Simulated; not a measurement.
## Geometry relaxation of YbGe$_{2}$Ru$_{2}$ (part 1 of 2)

The run: geometry relaxation of YbGe$_{2}$Ru$_{2}$ (5 atoms in the cell). Method and program: DFT r2SCAN, scalar-relativistic, plane waves, PAW, no spin polarisation.

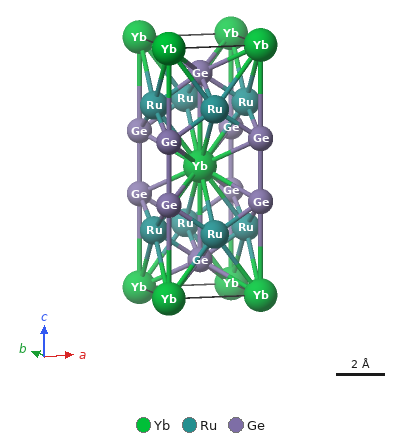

Fig. 1: The starting structure (ball-and-stick view of the cell 2 times as large as that of the calculation, set on its symmetry axes, seen slightly off an axis). An atom can appear more than once, as a periodic image.

**The input**
```yaml
crystal:
  lattice:
    - [-2.0191514463, 2.0191514463, 5.2877777973]
    - [2.0191514463, -2.0191514463, 5.2877777973]
    - [2.0191514463, 2.0191514463, -5.2877777973]
  atoms:
    - { symbol: Yb, position: [0.0, 0.0, 0.0] }
    - { symbol: Ru, position: [0.75, 0.25, 0.5] }
    - { symbol: Ru, position: [0.25, 0.75, 0.5] }
    - { symbol: Ge, position: [0.374, 0.374, 0.0] }
    - { symbol: Ge, position: [0.626, 0.626, 0.0] }
basis:
  ecutwfc: 500
  ecutrho_ratio: 4
kpoints:
  mp_grid: { grid: [10, 10, 10] }
hamiltonian:
  xc: r2scan
scf:
  occupations: { method: gaussian, width: 0.05 }
output:
  forces: true
  stress: true
  eigenvalues: true
relax:
  f_tol: 0.02
  max_steps: 40
  cell: { stress_tol: 0.2, fix: [volume] }
```

Machine: 8 threads of Arm Neoverse V1, 24 GiB of memory available, shared host.

Launch command:
```bash
dft run input.yaml --threads 8 --pin off --max-ram 15360MiB --backend cpu --events-out ev --progress --plain --runs-dir out
```

**The program's output**
```
basis.fft_grid_basis auto: the FFT boxes are laid along the combinations [[1, 0, 1], [0, 1, 1], [0, 0, 1]] of the cell's own vectors, 4.038, 4.038 and 6.010 Å long. The dense box has 30×30×45 points. Along the cell's own vectors, as sized, it would have 45×45×45, 2.25 times as many. Of the 16 symmetry operations that the crystal satisfies within crystal.symmetry.tolerance (time reversal apart; of a slab, those that keep its plane) the dense box along the cell's own vectors carries 16, and the one as laid loses 12 of those. basis.fft_grid_basis: typed keeps the cell's own vectors: state it where this run's energies or levels are differenced outside the engine with another run's, or held beside a run that keeps those vectors.
Engine: dft, aarch64-unknown-linux-gnu
Pseudopotentials: kind: paw
Pseudopotential: Yb, paw, valence charge 24, recommended cutoff 500 eV (meta_gga), Yb.paw
Pseudopotential: Ru, paw, valence charge 16, recommended cutoff 500 eV (meta_gga), Ru.paw
Pseudopotential: Ge, paw, valence charge 14, recommended cutoff 500 eV (meta_gga), Ge.paw
Functional definition: r2SCAN
  parameter k0 = 0.174
  parameter k1 = 0.065
  parameter a1 = 4.9479
  exchange = r2scan_x(k0 = k0, k1 = k1, a1 = a1)
  correlation = r2scan_c
Crystal: 5 atoms, lattice volume = 86.232 Å³
Basis set: ecut = 500 eV, 2163 PW (Γ), FFT grids on a1+a3, a2+a3, a3, exchange–correlation on 120×120×180 points (64 copies of the dense FFT grid, shifted against one another)
Bands: 51, of which v1, the nominal top of the filled ones, is band 42 counted from 1 (41 counted from 0)
Symmetry: 16 space group operations
Space group: I4/mmm (ITA 139), of the structure as read, at distance tolerance 4.4e-5 Å
k-points: 102 of 1000
Non-local potential: Yb, projectors of the file, l = 0: 3, l = 1: 2, l = 2: 2, l = 3: 3
Non-local potential: Ru, projectors of the file, l = 0: 3, l = 1: 2, l = 2: 2, l = 3: 1
Non-local potential: Ge, projectors of the file, l = 0: 2, l = 1: 2, l = 2: 3, l = 3: 1
PAW form: soft (Blöchl's): semilocal exchange-correlation on the pseudo side does not see the compensation charge
PAW frozen core: Yb, regenerated for the run's functional (the file was generated under x = pbe(κ = 0.804, μ = 0.2195149727645171), c = pbe(β = 0.06672455060314922))
PAW frozen core: Ru, regenerated for the run's functional (the file was generated under x = pbe(κ = 0.804, μ = 0.2195149727645171), c = pbe(β = 0.06672455060314922))
PAW frozen core: Ge, regenerated for the run's functional (the file was generated under x = pbe(κ = 0.804, μ = 0.2195149727645171), c = pbe(β = 0.06672455060314922))
PAW one-centre angular grid: Yb, 2702 points (default); XC on 160 Gauss nodes
PAW one-centre angular grid: Ru, 590 points (default); XC on 160 Gauss nodes
PAW one-centre angular grid: Ge, 590 points (default); XC on 160 Gauss nodes
Initial density: superposition of atomic densities (neutral atoms: chi_scale 0, normalization atom), corrected by the library's trained network
Initial wavefunctions: pseudopotential atomic-orbital guess
Functional: x = r2scan, c = r2scan; τ floored in thin density (d = 2e-4 eV/Å³)
SCF iter   1: F=—  HF=-34195.981783 eV  |F-HF|=—  |Δ(HF+E_count)|=         —  Δρ=3.42e-2  dr2=9.72e-1  dr2_τ=3.34e-2  ethr=1.77e-3  ⟨swp⟩=6.1  Hψ=21025  notcnv=0  defer=1
preconditioner: auto → Kerker (q_TF=auto, 2.716 Å⁻¹)  [metal: Δε(μ)=0.010 eV  Ē_g=15.263 eV  σ=0.050 eV  W_gap=0.11  n_scr=32 (ndim 8)  ℏωp=32.5 eV  f_vac=0.000  D(μ)=5.01/eV (n_scr^D=44)]
SCF iter   2: F=—  HF=-34200.397563 eV  |F-HF|=—  |Δ(HF+E_count)|=    4.42e0  Δρ=4.21e-1  dr2=1.63e2  dr2_τ=5.94e-1  ethr=1.16e-3  ⟨swp⟩=5.0  Hψ=12469  notcnv=0  defer=409  recentre
SCF iter   3: F=—  HF=-34195.981490 eV  |F-HF|=—  |Δ(HF+E_count)|=    4.42e0  Δρ=2.91e-2  dr2=6.82e-1  dr2_τ=8.62e-3  ethr=1.16e-3  ⟨swp⟩=4.0  Hψ=13400  notcnv=0  defer=189
SCF iter   4: F=—  HF=-34195.923403 eV  |F-HF|=—  |Δ(HF+E_count)|=   5.81e-2  Δρ=1.71e-2  dr2=2.31e-1  dr2_τ=2.19e-3  ethr=8.12e-4  ⟨swp⟩=2.0  Hψ=7004  notcnv=0  defer=236
SCF iter   5: F=—  HF=-34195.906675 eV  |F-HF|=—  |Δ(HF+E_count)|=   1.67e-2  Δρ=5.07e-3  dr2=3.73e-2  dr2_τ=1.37e-3  ethr=2.75e-4  ⟨swp⟩=3.0  Hψ=7800  notcnv=0  defer=372
SCF iter   6: F=—  HF=-34195.919300 eV  |F-HF|=—  |Δ(HF+E_count)|=   1.26e-2  Δρ=2.19e-2  dr2=4.72e-1  dr2_τ=1.55e-3  ethr=4.44e-5  ⟨swp⟩=2.1  Hψ=8529  notcnv=0  defer=385  recentre
SCF iter   7: F=—  HF=-34195.910929 eV  |F-HF|=—  |Δ(HF+E_count)|=   8.37e-3  Δρ=1.30e-2  dr2=1.60e-1  dr2_τ=5.49e-4  ethr=4.44e-5  ⟨swp⟩=1.5  Hψ=4991  notcnv=0  defer=386
SCF iter   8: F=—  HF=-34195.912062 eV  |F-HF|=—  |Δ(HF+E_count)|=   1.13e-3  Δρ=1.37e-2  dr2=1.75e-1  dr2_τ=4.99e-4  ethr=4.44e-5  ⟨swp⟩=1.0  Hψ=4820  notcnv=0  defer=386
SCF iter   9: F=—  HF=-34195.906506 eV  |F-HF|=—  |Δ(HF+E_count)|=   5.56e-3  Δρ=1.43e-3  dr2=2.10e-3  dr2_τ=1.81e-5  ethr=4.44e-5  ⟨swp⟩=2.2  Hψ=5780  notcnv=0  defer=386
SCF iter  10: F=—  HF=-34195.906449 eV  |F-HF|=—  |Δ(HF+E_count)|=   5.68e-5  Δρ=1.24e-3  dr2=1.63e-3  dr2_τ=6.34e-6  ethr=2.50e-6  ⟨swp⟩=2.0  Hψ=7755  notcnv=0  defer=386
SCF iter  11: F=—  HF=-34195.906399 eV  |F-HF|=—  |Δ(HF+E_count)|=   4.98e-5  Δρ=3.70e-4  dr2=1.44e-4  dr2_τ=3.28e-7  ethr=1.94e-6  ⟨swp⟩=1.1  Hψ=4822  notcnv=0  defer=386
SCF iter  12: F=—  HF=-34195.906392 eV  |F-HF|=—  |Δ(HF+E_count)|=   7.62e-6  Δρ=5.22e-5  dr2=2.85e-6  dr2_τ=6.58e-8  ethr=1.71e-7  ⟨swp⟩=1.5  Hψ=5615  notcnv=0  defer=386
SCF iter  13: F=—  HF=-34195.906394 eV  |F-HF|=—  |Δ(HF+E_count)|=   2.43e-6  Δρ=2.63e-5  dr2=6.53e-7  dr2_τ=2.59e-8  ethr=3.39e-9  ⟨swp⟩=2.0  Hψ=8719  notcnv=0  defer=386
SCF iter  14: F=—  HF=-34195.906394 eV  |F-HF|=—  |Δ(HF+E_count)|=   1.37e-7  Δρ=1.57e-5  dr2=3.45e-7  dr2_τ=1.41e-8  ethr=7.78e-10  ⟨swp⟩=2.2  Hψ=7929  notcnv=0  defer=386
SCF iter  15: F=-34195.906394 eV  HF=-34195.906394 eV  |F-HF|=2.67e-8  |Δ(HF+E_count)|=  8.66e-10  Δρ=5.16e-6  dr2=4.09e-8  dr2_τ=5.14e-10  ethr=1.19e-10  ⟨swp⟩=10.3  Hψ=28339  notcnv=0
SCF 1 converged in 15 iterations: F = -34195.906394 eV  dr2 = 4.09e-8
  greatest PAW one-centre occupation: 0.998 electrons in one spin orbital (limit 2), on the Ge atom at site 4 (counted from 0), in its partial waves of l = 2
relax step   1: F+E_penalty+E_count = -34195.90639417 eV  Δ(F+E_penalty+E_count) = +0.000e0 eV  max|allowed force component| = 3.514e-1 eV/Å  Δτ_max = 0.0000 Å  P = +4.414 GPa  Ω = 86.232 Å³  fix = [volume]  reactions: volume +4.414 GPa  (15 SCF iters, dr2 threshold 1.00e-7 eV, accepted)
Basis set: ecut = 500 eV, 2187 PW (Γ), FFT grids on a1+a3, a2+a3, a3, exchange–correlation on 120×120×180 points (64 copies of the dense FFT grid, shifted against one another)
Initial density: handed on by an earlier stage of this run
Initial wavefunctions: those handed on with the density
iter 1 solved again at ethr=3.34e-4 eV; its pass at ethr=3.10e-3 eV (dr2=2.80e-1 eV) is discarded
SCF iter   1: F=—  HF=-34195.858512 eV  |F-HF|=—  |Δ(HF+E_count)|=         —  Δρ=1.71e-2  dr2=2.81e-1  dr2_τ=2.28e-1  ethr=3.34e-4  ⟨swp⟩=2.2  Hψ=31679  notcnv=0
preconditioner: auto → Kerker (q_TF=auto, 2.716 Å⁻¹)  [metal: Δε(μ)=0.004 eV  Ē_g=15.065 eV  σ=0.050 eV  W_gap=0.05  n_scr=32 (ndim 8)  ℏωp=32.5 eV  f_vac=0.000  D(μ)=5.71/eV (n_scr^D=68)]
SCF iter   2: F=—  HF=-34196.399856 eV  |F-HF|=—  |Δ(HF+E_count)|=   5.41e-1  Δρ=4.59e-2  dr2=1.74e0  dr2_τ=1.62e-2  ethr=3.34e-4  ⟨swp⟩=4.0  Hψ=11840  notcnv=0  recentre
SCF iter   3: F=—  HF=-34196.072607 eV  |F-HF|=—  |Δ(HF+E_count)|=   3.27e-1  Δρ=1.08e-2  dr2=9.19e-2  dr2_τ=9.42e-4  ethr=3.34e-4  ⟨swp⟩=3.5  Hψ=9768  notcnv=0  defer=350
SCF iter   4: F=—  HF=-34196.068906 eV  |F-HF|=—  |Δ(HF+E_count)|=   3.70e-3  Δρ=1.50e-3  dr2=1.81e-3  dr2_τ=1.29e-4  ethr=1.09e-4  ⟨swp⟩=2.0  Hψ=6559  notcnv=0  defer=345
SCF iter   5: F=—  HF=-34196.069130 eV  |F-HF|=—  |Δ(HF+E_count)|=   2.24e-4  Δρ=6.24e-4  dr2=4.81e-4  dr2_τ=1.94e-5  ethr=2.15e-6  ⟨swp⟩=2.0  Hψ=8885  notcnv=0  defer=345
SCF iter   6: F=—  HF=-34196.069715 eV  |F-HF|=—  |Δ(HF+E_count)|=   5.85e-4  Δρ=4.46e-3  dr2=1.84e-2  dr2_τ=4.59e-5  ethr=5.72e-7  ⟨swp⟩=2.7  Hψ=9121  notcnv=0  defer=345  recentre
SCF iter   7: F=—  HF=-34196.069508 eV  |F-HF|=—  |Δ(HF+E_count)|=   2.07e-4  Δρ=3.55e-3  dr2=1.17e-2  dr2_τ=5.15e-5  ethr=5.72e-7  ⟨swp⟩=1.0  Hψ=4859  notcnv=0  defer=345
SCF iter   8: F=—  HF=-34196.069117 eV  |F-HF|=—  |Δ(HF+E_count)|=   3.91e-4  Δρ=7.88e-4  dr2=5.59e-4  dr2_τ=3.56e-6  ethr=5.72e-7  ⟨swp⟩=2.0  Hψ=5642  notcnv=0  defer=345
SCF iter   9: F=—  HF=-34196.069114 eV  |F-HF|=—  |Δ(HF+E_count)|=   2.93e-6  Δρ=5.51e-4  dr2=2.79e-4  dr2_τ=1.17e-6  ethr=5.72e-7  ⟨swp⟩=2.0  Hψ=5340  notcnv=0  defer=345
SCF iter  10: F=—  HF=-34196.069105 eV  |F-HF|=—  |Δ(HF+E_count)|=   8.47e-6  Δρ=1.43e-4  dr2=1.51e-5  dr2_τ=5.88e-7  ethr=3.32e-7  ⟨swp⟩=1.2  Hψ=4876  notcnv=0  defer=345
SCF iter  11: F=—  HF=-34196.069103 eV  |F-HF|=—  |Δ(HF+E_count)|=   2.36e-6  Δρ=9.01e-5  dr2=6.98e-6  dr2_τ=3.44e-8  ethr=1.80e-8  ⟨swp⟩=2.1  Hψ=8845  notcnv=0  defer=345
SCF iter  12: F=—  HF=-34196.069103 eV  |F-HF|=—  |Δ(HF+E_count)|=   8.10e-8  Δρ=6.27e-5  dr2=3.64e-6  dr2_τ=1.19e-8  ethr=8.31e-9  ⟨swp⟩=1.2  Hψ=4885  notcnv=0  defer=345
SCF iter  13: F=-34196.069102 eV  HF=-34196.069103 eV  |F-HF|=2.52e-7  |Δ(HF+E_count)|=   1.07e-7  Δρ=1.34e-5  dr2=1.76e-7  dr2_τ=8.13e-10  ethr=5.95e-10  ⟨swp⟩=10.7  Hψ=28481  notcnv=0
SCF 2 converged in 13 iterations: F = -34196.069102 eV  dr2 = 1.76e-7
relax step   2: F+E_penalty+E_count = -34196.06910241 eV  Δ(F+E_penalty+E_count) = -1.627e-1 eV  max|allowed force component| = 3.124e-1 eV/Å  Δτ_max = 0.0072 Å  P = +2.734 GPa  Ω = 86.232 Å³  energy of the carried Pulay correction = +1.847e-15 eV  fix = [volume]  reactions: volume +2.734 GPa  (13 SCF iters, dr2 threshold 5.00e-7 eV, accepted)
Basis set: ecut = 500 eV, 2209 PW (Γ), FFT grids on a1+a3, a2+a3, a3, exchange–correlation on 120×120×180 points (64 copies of the dense FFT grid, shifted against one another)
iter 1 solved again at ethr=2.45e-4 eV; its pass at ethr=3.10e-3 eV (dr2=2.06e-1 eV) is discarded
SCF iter   1: F=—  HF=-34196.047414 eV  |F-HF|=—  |Δ(HF+E_count)|=         —  Δρ=1.31e-2  dr2=2.06e-1  dr2_τ=5.83e-2  ethr=2.45e-4  ⟨swp⟩=2.5  Hψ=28659  notcnv=0
preconditioner: auto → Kerker (q_TF=auto, 2.716 Å⁻¹)  [metal: Δε(μ)=0.005 eV  Ē_g=15.097 eV  σ=0.050 eV  W_gap=0.06  n_scr=32 (ndim 8)  ℏωp=32.5 eV  f_vac=0.000  D(μ)=5.27/eV (n_scr^D=52)]
SCF iter   2: F=—  HF=-34196.295224 eV  |F-HF|=—  |Δ(HF+E_count)|=   2.48e-1  Δρ=4.03e-2  dr2=1.35e0  dr2_τ=1.42e-2  ethr=2.45e-4  ⟨swp⟩=4.0  Hψ=11663  notcnv=0  recentre
SCF iter   3: F=—  HF=-34196.097382 eV  |F-HF|=—  |Δ(HF+E_count)|=   1.98e-1  Δρ=3.77e-3  dr2=9.81e-3  dr2_τ=3.25e-4  ethr=2.45e-4  ⟨swp⟩=3.7  Hψ=9304  notcnv=0  defer=349
SCF iter   4: F=—  HF=-34196.098355 eV  |F-HF|=—  |Δ(HF+E_count)|=   9.73e-4  Δρ=7.16e-3  dr2=5.19e-2  dr2_τ=1.41e-4  ethr=1.17e-5  ⟨swp⟩=2.4  Hψ=9247  notcnv=0  defer=349
SCF iter   5: F=—  HF=-34196.097062 eV  |F-HF|=—  |Δ(HF+E_count)|=   1.29e-3  Δρ=3.65e-3  dr2=1.11e-2  dr2_τ=4.63e-5  ethr=1.17e-5  ⟨swp⟩=2.1  Hψ=6420  notcnv=0  defer=349
SCF iter   6: F=—  HF=-34196.096713 eV  |F-HF|=—  |Δ(HF+E_count)|=   3.49e-4  Δρ=1.63e-3  dr2=2.23e-3  dr2_τ=1.62e-5  ethr=1.17e-5  ⟨swp⟩=1.1  Hψ=4872  notcnv=0  defer=349
SCF iter   7: F=—  HF=-34196.096638 eV  |F-HF|=—  |Δ(HF+E_count)|=   7.50e-5  Δρ=6.86e-4  dr2=4.15e-4  dr2_τ=1.37e-6  ethr=2.65e-6  ⟨swp⟩=1.4  Hψ=5014  notcnv=0  defer=349
SCF iter   8: F=—  HF=-34196.096716 eV  |F-HF|=—  |Δ(HF+E_count)|=   7.81e-5  Δρ=1.77e-3  dr2=2.89e-3  dr2_τ=1.11e-5  ethr=4.94e-7  ⟨swp⟩=2.2  Hψ=8182  notcnv=0  defer=349  recentre
SCF iter   9: F=—  HF=-34196.096644 eV  |F-HF|=—  |Δ(HF+E_count)|=   7.19e-5  Δρ=9.21e-4  dr2=7.90e-4  dr2_τ=2.82e-6  ethr=4.94e-7  ⟨swp⟩=1.0  Hψ=4856  notcnv=0  defer=349
SCF iter  10: F=—  HF=-34196.096619 eV  |F-HF|=—  |Δ(HF+E_count)|=   2.53e-5  Δρ=3.44e-4  dr2=1.10e-4  dr2_τ=8.73e-7  ethr=4.94e-7  ⟨swp⟩=1.0  Hψ=4857  notcnv=0  defer=349
SCF iter  11: F=—  HF=-34196.096615 eV  |F-HF|=—  |Δ(HF+E_count)|=   3.77e-6  Δρ=7.00e-5  dr2=4.44e-6  dr2_τ=3.77e-8  ethr=1.30e-7  ⟨swp⟩=1.3  Hψ=4967  notcnv=0  defer=349
SCF iter  12: F=-34196.096615 eV  HF=-34196.096615 eV  |F-HF|=1.27e-7  |Δ(HF+E_count)|=   9.69e-8  Δρ=9.01e-6  dr2=7.76e-8  dr2_τ=3.00e-9  ethr=5.95e-10  ⟨swp⟩=11.4  Hψ=33185  notcnv=0
SCF 3 converged in 12 iterations: F = -34196.096615 eV  dr2 = 7.76e-8
relax step   3: F+E_penalty+E_count = -34196.09661497 eV  Δ(F+E_penalty+E_count) = -2.751e-2 eV  max|allowed force component| = 1.605e-1 eV/Å  Δτ_max = 0.0314 Å  P = +3.220 GPa  Ω = 86.232 Å³  fix = [volume]  reactions: volume +3.220 GPa  (12 SCF iters, dr2 threshold 5.00e-7 eV, accepted)
iter 1 solved again at ethr=1.38e-5 eV; its pass at ethr=3.10e-3 eV (dr2=1.16e-2 eV) is discarded
SCF iter   1: F=—  HF=-34196.096612 eV  |F-HF|=—  |Δ(HF+E_count)|=         —  Δρ=2.99e-3  dr2=1.20e-2  dr2_τ=2.73e-3  ethr=1.38e-5  ⟨swp⟩=2.7  Hψ=22055  notcnv=0
preconditioner: auto → Kerker (q_TF=auto, 2.716 Å⁻¹)  [metal: Δε(μ)=0.015 eV  Ē_g=15.110 eV  σ=0.050 eV  W_gap=0.17  n_scr=32 (ndim 8)  ℏωp=32.5 eV  f_vac=0.000  D(μ)=4.22/eV (n_scr^D=32)]
SCF iter   2: F=—  HF=-34196.109834 eV  |F-HF|=—  |Δ(HF+E_count)|=   1.32e-2  Δρ=1.48e-2  dr2=1.91e-1  dr2_τ=1.44e-3  ethr=1.38e-5  ⟨swp⟩=3.0  Hψ=9989  notcnv=0  recentre
SCF iter   3: F=—  HF=-34196.098951 eV  |F-HF|=—  |Δ(HF+E_count)|=   1.09e-2  Δρ=2.80e-3  dr2=9.41e-3  dr2_τ=1.29e-5  ethr=1.38e-5  ⟨swp⟩=3.1  Hψ=8941  notcnv=0
SCF iter   4: F=—  HF=-34196.098680 eV  |F-HF|=—  |Δ(HF+E_count)|=   2.71e-4  Δρ=1.18e-3  dr2=1.27e-3  dr2_τ=4.64e-6  ethr=1.12e-5  ⟨swp⟩=1.0  Hψ=6018  notcnv=0
SCF iter   5: F=—  HF=-34196.098545 eV  |F-HF|=—  |Δ(HF+E_count)|=   1.35e-4  Δρ=9.14e-4  dr2=9.59e-4  dr2_τ=3.97e-6  ethr=1.51e-6  ⟨swp⟩=2.0  Hψ=7889  notcnv=0
SCF iter   6: F=—  HF=-34196.098508 eV  |F-HF|=—  |Δ(HF+E_count)|=   3.68e-5  Δρ=6.48e-4  dr2=4.85e-4  dr2_τ=7.44e-6  ethr=1.14e-6  ⟨swp⟩=1.5  Hψ=5027  notcnv=0
SCF iter   7: F=—  HF=-34196.098504 eV  |F-HF|=—  |Δ(HF+E_count)|=   4.01e-6  Δρ=5.92e-4  dr2=3.43e-4  dr2_τ=8.10e-7  ethr=5.77e-7  ⟨swp⟩=1.8  Hψ=5663  notcnv=0
SCF iter   8: F=—  HF=-34196.098489 eV  |F-HF|=—  |Δ(HF+E_count)|=   1.56e-5  Δρ=1.19e-4  dr2=1.91e-5  dr2_τ=1.51e-7  ethr=4.08e-7  ⟨swp⟩=1.2  Hψ=4900  notcnv=0
SCF iter   9: F=—  HF=-34196.098487 eV  |F-HF|=—  |Δ(HF+E_count)|=   1.80e-6  Δρ=9.24e-5  dr2=7.76e-6  dr2_τ=7.76e-8  ethr=2.28e-8  ⟨swp⟩=2.0  Hψ=8234  notcnv=0
SCF iter  10: F=—  HF=-34196.098487 eV  |F-HF|=—  |Δ(HF+E_count)|=   1.77e-7  Δρ=1.17e-4  dr2=1.26e-5  dr2_τ=9.67e-8  ethr=9.24e-9  ⟨swp⟩=2.0  Hψ=5881  notcnv=0
SCF iter  11: F=—  HF=-34196.098486 eV  |F-HF|=—  |Δ(HF+E_count)|=   2.82e-7  Δρ=5.13e-5  dr2=2.42e-6  dr2_τ=1.88e-8  ethr=9.24e-9  ⟨swp⟩=1.0  Hψ=4860  notcnv=0
SCF iter  12: F=-34196.098486 eV  HF=-34196.098486 eV  |F-HF|=5.74e-8  |Δ(HF+E_count)|=   5.32e-8  Δρ=1.17e-5  dr2=1.02e-7  dr2_τ=4.89e-9  ethr=5.95e-10  ⟨swp⟩=9.2  Hψ=31584  notcnv=0
SCF 4 converged in 12 iterations: F = -34196.098486 eV  dr2 = 1.02e-7
```

The r2SCAN fixed-volume relaxation behind this (5 atoms in its input) took 61 s of wall time on 8 threads of Arm Neoverse V1. The machine was shared, and the program was a development build.
